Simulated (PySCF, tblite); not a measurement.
# C₄H₁₂N+, a complex of two parts: infrared bands, NMR shifts, interaction energy and core binding energies, part 3 of 3

tblite 0.8.0 and PySCF 2.14.0. Atoms count from 0, parts from 1. Earlier steps stand in the parts before.

## Step 7: Shielding tensors: wB97X-D/pcSseg-0

Job settings and geometry (Å):

```
{"job": {"kind": "nmr", "xc": "wB97X-D", "basis": "pcSseg-0", "pop": false, "scf": {"level_shift": 0.3}}, "charge": 1, "multiplicity": 1, "parts": [{"atoms": "0-5", "charge": 0, "multiplicity": 1}, {"atoms": "6-16", "charge": 1, "multiplicity": 1}]}
C      0.525242    -0.192496     0.465379
C     -0.694688    -0.246311    -0.054565
H      1.148427     0.682282     0.371246
H      0.942836    -1.013369     1.025828
H     -1.144402     0.607465    -0.540409
H     -1.346469    -1.090046     0.117110
C      1.357911    -0.279322    -3.091663
N      0.378743    -1.247991    -2.565723
C      0.943081    -2.600788    -2.408079
H      2.209840    -0.221178    -2.417071
H      0.904968     0.706286    -3.173890
H      1.709162    -0.588809    -4.074486
H      0.034828    -0.899799    -1.611771
H     -0.426587    -1.291971    -3.198989
H      1.763289    -2.571409    -1.693778
H      0.182559    -3.287599    -2.042618
H      1.321130    -2.967575    -3.361033
```

With the program's defaults for keys left out, this is: GIAO wB97X-D/pcSseg-0 NMR shielding, non-relativistic, gas phase.

Standard output:

```text
final grid: 120288 points
cycle   1  E = -213.4990012910  dE =  6.180e-01  |g| = 4.845e-01  |ddm| = 3.327e+00
cycle   2  E = -213.5691691998  dE = -7.017e-02  |g| = 2.439e-01  |ddm| = 8.360e-01
cycle   3  E = -213.5813294471  dE = -1.216e-02  |g| = 4.886e-02  |ddm| = 2.641e-01
cycle   4  E = -213.5821092988  dE = -7.799e-04  |g| = 1.912e-02  |ddm| = 9.633e-02
cycle   5  E = -213.5822398984  dE = -1.306e-04  |g| = 4.340e-03  |ddm| = 3.197e-02
cycle   6  E = -213.5822528512  dE = -1.295e-05  |g| = 1.500e-03  |ddm| = 1.284e-02
cycle   7  E = -213.5822545729  dE = -1.722e-06  |g| = 5.778e-04  |ddm| = 4.764e-03
cycle   8  E = -213.5822548016  dE = -2.287e-07  |g| = 1.969e-04  |ddm| = 1.671e-03
cycle   9  E = -213.5822548350  dE = -3.338e-08  |g| = 7.708e-05  |ddm| = 6.303e-04
cycle  10  E = -213.5822548400  dE = -4.943e-09  |g| = 3.031e-05  |ddm| = 2.371e-04
cycle  11  E = -213.5822548408  dE = -8.694e-10  |g| = 1.128e-05  |ddm| = 9.958e-05
level shift removed, Fock matrix diagonalised once more
converged SCF energy = -213.5822548408

GIAO shielding tensors (ppm)
atom      isotropic    diamagn.    paramagn.     s11        s22        s33       span
  0 C       38.264     261.355    -223.091   -100.584     26.046    189.329    289.913
  1 C       59.976     261.896    -201.919    -71.532     60.673    190.789    262.321
  2 H       26.047      32.015      -5.968     21.750     26.773     29.619      7.869
  3 H       26.065      31.302      -5.237     21.888     26.836     29.471      7.583
  4 H       26.913      32.718      -5.805     23.058     27.160     30.523      7.465
  5 H       26.869      32.082      -5.213     23.066     27.201     30.339      7.274
  6 C      158.667     246.436     -87.769    132.374    143.239    200.389     68.014
  7 N      227.963     329.366    -101.403    213.812    228.591    241.487     27.675
  8 C      158.574     243.176     -84.601    132.085    142.846    200.792     68.707
  9 H       30.376      28.094       2.282     26.259     28.707     36.160      9.901
 10 H       29.928      28.335       1.593     25.029     27.429     37.325     12.296
 11 H       30.029      29.581       0.449     25.369     27.989     36.729     11.361
 12 H       26.000      27.920      -1.919     15.773     16.239     45.989     30.216
 13 H       30.570      33.409      -2.839     24.299     26.941     40.470     16.171
 14 H       30.334      26.694       3.640     26.047     28.752     36.204     10.156
 15 H       29.901      26.870       3.031     24.973     27.338     37.393     12.420
 16 H       30.049      28.231       1.818     25.355     28.030     36.762     11.407

== part 1 alone, relaxed ==
final grid: 43904 points
cycle   1  E = -78.3801645223  dE =  4.965e-02  |g| = 1.539e-01  |ddm| = 2.062e+00
cycle   2  E = -78.3891423224  dE = -8.978e-03  |g| = 4.658e-02  |ddm| = 1.812e-01
cycle   3  E = -78.3901160545  dE = -9.737e-04  |g| = 1.389e-02  |ddm| = 7.840e-02
cycle   4  E = -78.3902176359  dE = -1.016e-04  |g| = 4.380e-03  |ddm| = 2.780e-02
cycle   5  E = -78.3902296584  dE = -1.202e-05  |g| = 1.302e-03  |ddm| = 1.181e-02
cycle   6  E = -78.3902309035  dE = -1.245e-06  |g| = 3.747e-04  |ddm| = 4.263e-03
cycle   7  E = -78.3902310107  dE = -1.073e-07  |g| = 1.159e-04  |ddm| = 1.267e-03
cycle   8  E = -78.3902310205  dE = -9.766e-09  |g| = 3.610e-05  |ddm| = 3.831e-04
cycle   9  E = -78.3902310214  dE = -8.768e-10  |g| = 1.109e-05  |ddm| = 1.137e-04
level shift removed, Fock matrix diagonalised once more
converged SCF energy = -78.3902310214

GIAO shielding tensors (ppm)
atom      isotropic    diamagn.    paramagn.     s11        s22        s33       span
  0 C       59.523     259.703    -200.180    -70.868     65.669    183.769    254.637
  1 C       59.512     259.703    -200.191    -70.868     65.645    183.760    254.629
  2 H       27.353      31.047      -3.694     24.648     27.795     29.616      4.968
  3 H       27.354      31.049      -3.695     24.649     27.795     29.619      4.971
  4 H       27.354      31.047      -3.694     24.650     27.794     29.617      4.967
  5 H       27.352      31.046      -3.694     24.649     27.793     29.615      4.966

== part 2 alone, relaxed ==
final grid: 76384 points
cycle   1  E = -135.1003407116  dE =  5.319e-01  |g| = 4.987e-01  |ddm| = 2.580e+00
cycle   2  E = -135.1668598187  dE = -6.652e-02  |g| = 2.691e-01  |ddm| = 8.112e-01
cycle   3  E = -135.1803925939  dE = -1.353e-02  |g| = 5.264e-02  |ddm| = 2.556e-01
cycle   4  E = -135.1811186586  dE = -7.261e-04  |g| = 1.826e-02  |ddm| = 9.207e-02
cycle   5  E = -135.1812199245  dE = -1.013e-04  |g| = 3.378e-03  |ddm| = 2.669e-02
cycle   6  E = -135.1812274294  dE = -7.505e-06  |g| = 1.126e-03  |ddm| = 9.775e-03
cycle   7  E = -135.1812283722  dE = -9.428e-07  |g| = 3.585e-04  |ddm| = 3.438e-03
cycle   8  E = -135.1812284682  dE = -9.603e-08  |g| = 1.188e-04  |ddm| = 1.025e-03
cycle   9  E = -135.1812284781  dE = -9.918e-09  |g| = 3.752e-05  |ddm| = 3.160e-04
cycle  10  E = -135.1812284791  dE = -9.674e-10  |g| = 1.171e-05  |ddm| = 9.626e-05
level shift removed, Fock matrix diagonalised once more
converged SCF energy = -135.1812284791

GIAO shielding tensors (ppm)
atom      isotropic    diamagn.    paramagn.     s11        s22        s33       span
  0 C      155.292     248.103     -92.810    127.842    136.942    201.093     73.251
  1 N      236.656     326.478     -89.822    231.581    237.241    241.147      9.565
  2 C      155.288     248.100     -92.811    127.928    136.850    201.087     73.159
  3 H       29.654      28.396       1.258     25.282     27.721     35.961     10.679
  4 H       29.342      28.010       1.331     24.365     26.903     36.757     12.393
  5 H       29.655      28.403       1.252     25.275     27.725     35.965     10.690
  6 H       29.603      30.984      -1.381     22.624     26.214     39.972     17.348
  7 H       29.601      30.988      -1.386     22.627     26.212     39.966     17.339
  8 H       29.654      28.395       1.259     25.281     27.722     35.959     10.678
  9 H       29.342      28.017       1.326     24.356     26.912     36.759     12.403
 10 H       29.654      28.399       1.255     25.279     27.722     35.962     10.684
```

Wall time 31 s (1 thread of Intel Xeon at 2.50GHz, shared host); peak memory 0.5 GiB.

In short: δ C0 158.6, C1 136.9, C8 38.3, C6 38.2, H12 7.38, H2 7.34 ppm.

## Step 8: NMR shieldings: PBE0/def2-SVP

The job, as its differences from that of step 7:

```diff
@@ -1,2 +1,2 @@
-{"job": {"kind": "nmr", "xc": "wB97X-D", "basis": "pcSseg-0", "pop": false, "scf": {"level_shift": 0.3}}, "charge": 1, "multiplicity": 1, "parts": [{"atoms": "0-5", "charge": 0, "multiplicity": 1}, {"atoms": "6-16", "charge": 1, "multiplicity": 1}]}
+{"job": {"kind": "nmr", "xc": "PBE0", "basis": "def2-SVP", "pop": false, "scf": {"conv": 1e-15, "max_cycle": 78}}, "charge": 1, "multiplicity": 1, "parts": [{"atoms": "0-5", "charge": 0, "multiplicity": 1}, {"atoms": "6-16", "charge": 1, "multiplicity": 1}]}
 C      0.525242    -0.192496     0.465379
```

With the program's defaults for keys left out, this is: GIAO PBE0/def2-SVP NMR shielding, non-relativistic, gas phase.

Standard output:

```text
final grid: 120288 points
cycle   1  E = -213.6706056709  dE =  4.199e-01  |g| = 3.393e-01  |ddm| = 3.668e+00
cycle   2  E = -213.6652681592  dE =  5.338e-03  |g| = 3.995e-01  |ddm| = 7.802e-01
cycle   3  E = -213.7024762140  dE = -3.721e-02  |g| = 5.228e-02  |ddm| = 3.577e-01
cycle   4  E = -213.7029404437  dE = -4.642e-04  |g| = 2.334e-02  |ddm| = 5.500e-02
cycle   5  E = -213.7030635763  dE = -1.231e-04  |g| = 7.928e-03  |ddm| = 2.508e-02
cycle   6  E = -213.7030795731  dE = -1.600e-05  |g| = 1.981e-03  |ddm| = 8.170e-03
cycle   7  E = -213.7030805639  dE = -9.908e-07  |g| = 2.226e-04  |ddm| = 1.902e-03
cycle   8  E = -213.7030805765  dE = -1.265e-08  |g| = 4.204e-05  |ddm| = 2.406e-04
cycle   9  E = -213.7030805769  dE = -4.380e-10  |g| = 6.056e-06  |ddm| = 4.989e-05
cycle  10  E = -213.7030805770  dE = -9.493e-12  |g| = 1.730e-06  |ddm| = 7.865e-06
cycle  11  E = -213.7030805770  dE = -6.253e-13  |g| = 6.426e-07  |ddm| = 2.298e-06
cycle  12  E = -213.7030805770  dE =  2.274e-13  |g| = 1.053e-07  |ddm| = 7.216e-07
cycle  13  E = -213.7030805770  dE = -1.137e-12  |g| = 2.431e-08  |ddm| = 1.428e-07
cycle  14  E = -213.7030805770  dE =  2.842e-13  |g| = 8.180e-09  |ddm| = 2.251e-08
cycle  15  E = -213.7030805770  dE =  1.194e-12  |g| = 1.333e-08  |ddm| = 1.061e-08
cycle  16  E = -213.7030805770  dE = -1.478e-12  |g| = 7.957e-09  |ddm| = 4.496e-09
cycle  17  E = -213.7030805770  dE =  1.194e-12  |g| = 5.136e-09  |ddm| = 8.345e-09
cycle  18  E = -213.7030805770  dE = -8.527e-13  |g| = 3.976e-09  |ddm| = 1.561e-09
cycle  19  E = -213.7030805770  dE =  0.000e+00  |g| = 2.734e-09  |ddm| = 1.272e-09
converged SCF energy = -213.7030805770

GIAO shielding tensors (ppm)
atom      isotropic    diamagn.    paramagn.     s11        s22        s33       span
  0 C       55.036     257.003    -201.967    -66.317     42.513    188.911    255.228
  1 C       73.181     257.531    -184.350    -42.216     71.817    189.943    232.159
  2 H       24.921      34.233      -9.312     20.651     25.703     28.409      7.757
  3 H       24.929      33.249      -8.319     20.784     25.694     28.311      7.527
  4 H       25.717      34.443      -8.725     22.003     26.091     29.058      7.055
  5 H       25.663      33.426      -7.763     22.009     26.104     28.878      6.868
  6 C      163.401     244.712     -81.311    140.882    150.668    198.652     57.769
  7 N      220.454     318.172     -97.718    210.953    219.442    230.968     20.014
  8 C      163.304     242.014     -78.710    140.569    150.317    199.027     58.458
  9 H       29.300      30.639      -1.339     25.823     27.484     34.594      8.770
 10 H       29.037      30.158      -1.121     24.756     26.424     35.930     11.175
 11 H       28.979      24.492       4.487     24.815     26.896     35.225     10.410
 12 H       21.360      34.012     -12.652     10.214     10.872     42.995     32.781
 13 H       28.182      28.534      -0.353     21.596     24.929     38.021     16.425
 14 H       29.259      29.298      -0.040     25.631     27.539     34.606      8.975
 15 H       29.003      27.721       1.282     24.696     26.320     35.994     11.298
 16 H       29.004      23.026       5.978     24.791     26.967     35.253     10.463

== part 1 alone, relaxed ==
final grid: 43904 points
cycle   1  E = -78.4076420752  dE =  2.623e-02  |g| = 2.415e-01  |ddm| = 2.262e+00
cycle   2  E = -78.4096251754  dE = -1.983e-03  |g| = 2.319e-01  |ddm| = 4.440e-01
cycle   3  E = -78.4245146400  dE = -1.489e-02  |g| = 2.966e-03  |ddm| = 2.138e-01
cycle   4  E = -78.4245180866  dE = -3.447e-06  |g| = 4.194e-04  |ddm| = 4.477e-03
cycle   5  E = -78.4245181309  dE = -4.432e-08  |g| = 7.109e-05  |ddm| = 4.968e-04
cycle   6  E = -78.4245181320  dE = -1.081e-09  |g| = 3.666e-05  |ddm| = 9.094e-05
cycle   7  E = -78.4245181324  dE = -3.539e-10  |g| = 5.813e-06  |ddm| = 3.418e-05
cycle   8  E = -78.4245181324  dE = -9.408e-12  |g| = 7.212e-08  |ddm| = 5.564e-06
cycle   9  E = -78.4245181324  dE = -3.979e-13  |g| = 1.633e-08  |ddm| = 1.224e-07
cycle  10  E = -78.4245181324  dE =  2.274e-13  |g| = 3.967e-09  |ddm| = 1.210e-08
cycle  11  E = -78.4245181324  dE =  5.684e-14  |g| = 6.260e-09  |ddm| = 5.292e-09
cycle  12  E = -78.4245181324  dE =  5.684e-14  |g| = 4.239e-09  |ddm| = 1.879e-09
cycle  13  E = -78.4245181324  dE = -1.990e-13  |g| = 7.236e-09  |ddm| = 2.929e-09
cycle  14  E = -78.4245181324  dE =  2.274e-13  |g| = 5.568e-09  |ddm| = 1.550e-09
cycle  15  E = -78.4245181324  dE = -2.842e-14  |g| = 3.488e-09  |ddm| = 2.394e-09
cycle  16  E = -78.4245181324  dE = -1.990e-13  |g| = 1.318e-09  |ddm| = 3.756e-09
cycle  17  E = -78.4245181324  dE =  2.274e-13  |g| = 3.334e-09  |ddm| = 2.066e-09
cycle  18  E = -78.4245181324  dE = -1.705e-13  |g| = 2.711e-09  |ddm| = 1.061e-09
cycle  19  E = -78.4245181324  dE =  1.137e-13  |g| = 2.316e-09  |ddm| = 4.128e-10
cycle  20  E = -78.4245181324  dE = -8.527e-14  |g| = 1.333e-09  |ddm| = 8.905e-10
cycle  21  E = -78.4245181324  dE = -1.137e-13  |g| = 6.980e-10  |ddm| = 5.779e-10
cycle  22  E = -78.4245181324  dE =  8.527e-14  |g| = 2.815e-10  |ddm| = 8.304e-10
cycle  23  E = -78.4245181324  dE =  2.842e-13  |g| = 8.895e-10  |ddm| = 5.683e-10
cycle  24  E = -78.4245181324  dE = -1.137e-13  |g| = 1.182e-09  |ddm| = 3.107e-10
cycle  25  E = -78.4245181324  dE = -8.527e-14  |g| = 9.509e-10  |ddm| = 2.316e-10
cycle  26  E = -78.4245181324  dE =  5.684e-14  |g| = 4.603e-10  |ddm| = 4.409e-10
cycle  27  E = -78.4245181324  dE = -3.126e-13  |g| = 8.196e-11  |ddm| = 3.413e-10
cycle  28  E = -78.4245181324  dE =  4.547e-13  |g| = 2.144e-10  |ddm| = 2.577e-10
cycle  29  E = -78.4245181324  dE = -2.842e-14  |g| = 3.484e-10  |ddm| = 1.202e-10
cycle  30  E = -78.4245181324  dE = -2.842e-13  |g| = 3.892e-10  |ddm| = 3.713e-11
cycle  31  E = -78.4245181324  dE =  2.274e-13  |g| = 3.147e-10  |ddm| = 6.901e-11
cycle  32  E = -78.4245181324  dE = -8.527e-14  |g| = 1.758e-10  |ddm| = 1.288e-10
cycle  33  E = -78.4245181324  dE = -5.684e-14  |g| = 1.613e-11  |ddm| = 1.488e-10
cycle  34  E = -78.4245181324  dE = -5.684e-14  |g| = 1.140e-10  |ddm| = 1.084e-10
cycle  35  E = -78.4245181324  dE =  0.000e+00  |g| = 1.569e-10  |ddm| = 3.826e-11
converged SCF energy = -78.4245181324

GIAO shielding tensors (ppm)
atom      isotropic    diamagn.    paramagn.     s11        s22        s33       span
  0 C       74.226     252.551    -178.325    -40.109     78.661    184.127    224.235
  1 C       74.215     252.551    -178.336    -40.109     78.635    184.118    224.227
  2 H       26.184      31.037      -4.853     23.322     26.202     29.029      5.707
  3 H       26.185      31.038      -4.853     23.322     26.201     29.031      5.709
  4 H       26.185      31.037      -4.852     23.324     26.201     29.029      5.705
  5 H       26.184      31.037      -4.853     23.324     26.201     29.027      5.704

== part 2 alone, relaxed ==
final grid: 76384 points
cycle   1  E = -135.2433788702  dE =  3.776e-01  |g| = 2.882e-01  |ddm| = 2.881e+00
cycle   2  E = -135.2428867418  dE =  4.921e-04  |g| = 3.318e-01  |ddm| = 5.753e-01
cycle   3  E = -135.2657420338  dE = -2.286e-02  |g| = 3.225e-02  |ddm| = 2.280e-01
cycle   4  E = -135.2659525278  dE = -2.105e-04  |g| = 6.541e-03  |ddm| = 3.016e-02
cycle   5  E = -135.2659614275  dE = -8.900e-06  |g| = 2.700e-03  |ddm| = 7.540e-03
cycle   6  E = -135.2659632547  dE = -1.827e-06  |g| = 2.257e-04  |ddm| = 2.454e-03
cycle   7  E = -135.2659632672  dE = -1.250e-08  |g| = 3.884e-05  |ddm| = 2.393e-04
cycle   8  E = -135.2659632676  dE = -4.081e-10  |g| = 5.132e-06  |ddm| = 4.407e-05
cycle   9  E = -135.2659632676  dE = -7.219e-12  |g| = 6.048e-07  |ddm| = 6.285e-06
cycle  10  E = -135.2659632676  dE =  5.684e-14  |g| = 7.126e-08  |ddm| = 5.850e-07
cycle  11  E = -135.2659632676  dE = -6.821e-13  |g| = 2.320e-08  |ddm| = 8.818e-08
cycle  12  E = -135.2659632676  dE =  5.969e-13  |g| = 3.944e-09  |ddm| = 1.700e-08
cycle  13  E = -135.2659632676  dE =  7.674e-13  |g| = 3.086e-09  |ddm| = 2.063e-09
cycle  14  E = -135.2659632676  dE =  5.684e-14  |g| = 4.287e-09  |ddm| = 3.080e-09
cycle  15  E = -135.2659632676  dE = -5.969e-13  |g| = 7.454e-09  |ddm| = 4.419e-09
cycle  16  E = -135.2659632676  dE = -9.379e-13  |g| = 5.138e-09  |ddm| = 2.369e-09
cycle  17  E = -135.2659632676  dE =  1.364e-12  |g| = 4.294e-09  |ddm| = 1.289e-09
cycle  18  E = -135.2659632676  dE = -5.400e-13  |g| = 2.476e-09  |ddm| = 4.665e-09
cycle  19  E = -135.2659632676  dE = -1.023e-12  |g| = 4.323e-09  |ddm| = 2.102e-09
cycle  20  E = -135.2659632676  dE =  0.000e+00  |g| = 2.280e-09  |ddm| = 2.742e-09
converged SCF energy = -135.2659632676

GIAO shielding tensors (ppm)
atom      isotropic    diamagn.    paramagn.     s11        s22        s33       span
  0 C      160.418     246.079     -85.661    136.960    145.116    199.178     62.218
  1 N      227.723     313.928     -86.205    226.186    226.917    230.065      3.879
  2 C      160.417     246.085     -85.668    137.052    145.037    199.161     62.109
  3 H       28.625      29.184      -0.560     24.752     26.622     34.500      9.749
  4 H       28.457      27.789       0.668     24.171     25.802     35.398     11.227
  5 H       28.626      29.191      -0.565     24.751     26.624     34.503      9.752
  6 H       27.143      29.250      -2.107     19.895     23.961     37.574     17.678
  7 H       27.140      29.254      -2.113     19.900     23.956     37.565     17.665
  8 H       28.624      29.185      -0.561     24.752     26.622     34.496      9.743
  9 H       28.459      27.793       0.666     24.166     25.810     35.401     11.234
 10 H       28.625      29.187      -0.563     24.754     26.619     34.501      9.746
```

Wall time 79 s (1 thread of Intel Xeon at 2.50GHz, shared host); peak memory 0.66 GiB.

Despite a needlessly tight threshold, the SCF converged in each of its 3 runs, the longest in 35 cycles.

In short: δ C0 141.1, C1 123.0, C8 32.9, C6 32.8, H12 10.45, H2 6.89 ppm.

## Step 9: Side by side: NMR shifts

Shifts (ppm) of some atoms, chosen among heavy atoms and hydrogens apart, with basis size and wall time:

| run | C0 | C1 | C8 | C6 | H12 | H13 | N7 | functions | time |
| --- | --- | --- | --- | --- | --- | --- | --- | --- | --- |
| PBE0/pcSseg-1 | 151.3 | 130.3 | 35.1 | 35.1 | 10.47 | 3.68 | 62.5 | 145 | 73 s |
| wB97X-D/pcSseg-0 | 158.6 | 136.9 | 38.3 | 38.2 | 7.38 | 2.82 | 39.7 | 69 | 31 s |
| PBE0/def2-SVP | 141.1 | 123.0 | 32.9 | 32.8 | 10.45 | 3.62 | 51.5 | 130 | 79 s |

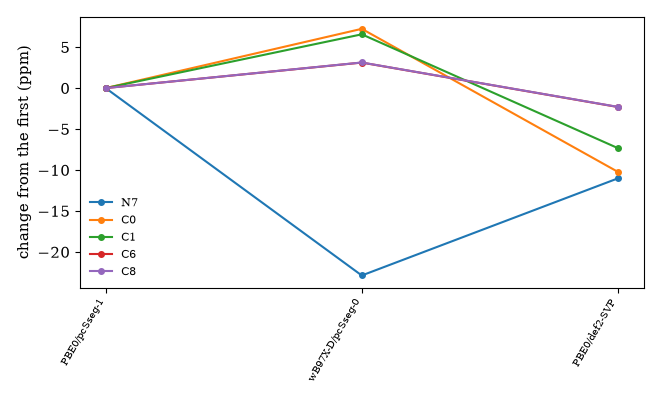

How five of the tabulated atoms move from run to run.

## Step 10: Summary of results

This closing draws on all 3 parts.

```
                                                    quantity                                                                        value
                                   binding energy (GFN2-xTB)                  -8.12 kcal/mol (rough: tight binding is poor for bare ions)
                   strongest single infrared mode (GFN2-xTB)                                                                    2474 cm⁻¹
                      13C shifts against TMS (PBE0/pcSseg-1)                                                 151.3, 130.3, 35.1, 35.1 ppm
                       1H shifts against TMS (PBE0/pcSseg-1)  10.47, 7.00, 6.99, 6.30, 6.23, 3.68, 2.99, 2.99, 2.96, 2.95, 2.66, 2.61 ppm
                      15N shifts against NH3 (PBE0/pcSseg-1)                                                                     62.5 ppm
                             largest proton shift on binding                                                               H12, +5.69 ppm
    interaction energy, counterpoise (PBE0-D3(BJ)/def2-SVPD)                                                              -10.55 kcal/mol
                                         superposition error                                                                1.24 kcal/mol
                           binding energy (with deformation)                                                               -9.27 kcal/mol
             ΔG of binding, 298 K, 1 atm (xTB thermal terms)                                                                -0.2 kcal/mol
C1s binding energies, SCAN/pcX-2 (standing for 3 of 4 atoms)                                           C6 297.28, C1 295.12, C0 295.11 eV
                            N1s binding energies, SCAN/pcX-2                                                                 N7 413.28 eV
                                    range of the shift of N7                                                             39.7 to 62.5 ppm
```

In words: At its xTB geometry the search ends with the contact C1···H12 (inside the van der Waals sum, 1.84 Å); 4 starts can't prove it the lowest minimum. No mode is clearly imaginary at GFN2-xTB; the softest is at -4 cm⁻¹, numerical noise about zero. At PBE0/pcSseg-1: The widest tensor belongs to C0: span 271 ppm, with a paramagnetic part of -223 ppm. On binding (GIAO PBE0/pcSseg-1 NMR shielding, non-relativistic, gas phase), H12 moves most among the protons, 5.69 ppm downfield. The attractive terms split as orbital 56 %, electrostatic 37 %, dispersion 7 %, against 18.49 kcal/mol of Pauli repulsion. With harmonic xTB thermal terms the free energy of binding in the gas phase is about -0.2 kcal/mol; soft modes make that rough. The geometry is that of tight binding, not a minimum at this level, so the binding values are rough. C6 (carbon bonded to N, 3 H) binds its C1s electron 2.18 eV more tightly than C0 (carbon bonded to C, 2 H). Only 3 of the 4 C atoms are covered by sound results. Binding moves the C1s level of C1 by +4.45 eV. In ppm, N7 moves most: its shift spreads over 22.9 ppm, from 39.7 (wB97X-D/pcSseg-0) to 62.5 (PBE0/pcSseg-1).
